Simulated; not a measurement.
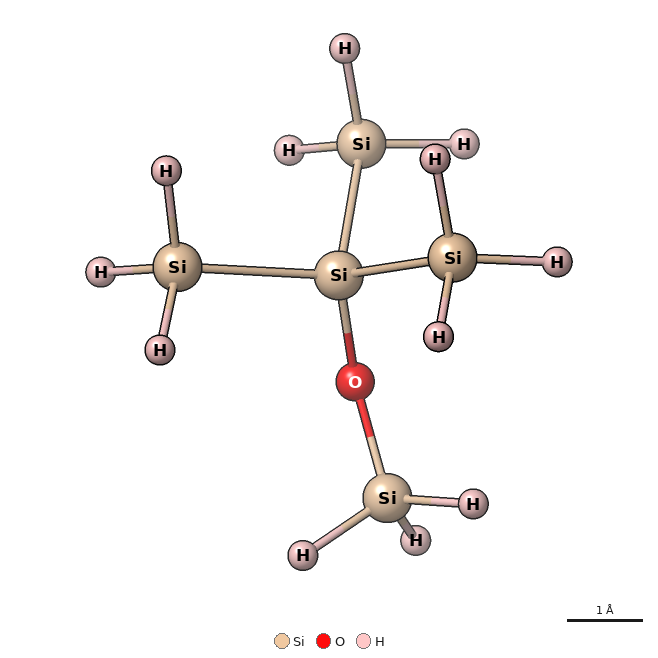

Depth is shown by fading: the farther an atom, the more it takes the colour of the background. The geometry was computed by an optimisation with PBE0-D4/def2-TZVP. Masses are those of the most abundant isotopes; constants are for the rigid equilibrium geometry.

Classify the rotor and give the rotational constants (GHz).

Answer. An asymmetric top (C1): A = 1.07, B = 0.772, C = 0.755 GHz. Ray's parameter κ is −0.89, close to the prolate limit.

The PBE0-D4/def2-TZVP relaxation behind this (18 atoms in its input) took 22 s (wall time) on one NVIDIA H100 GPU, with 4 threads of AMD EPYC 7R13. The host and GPU were shared, and the program was a development build.
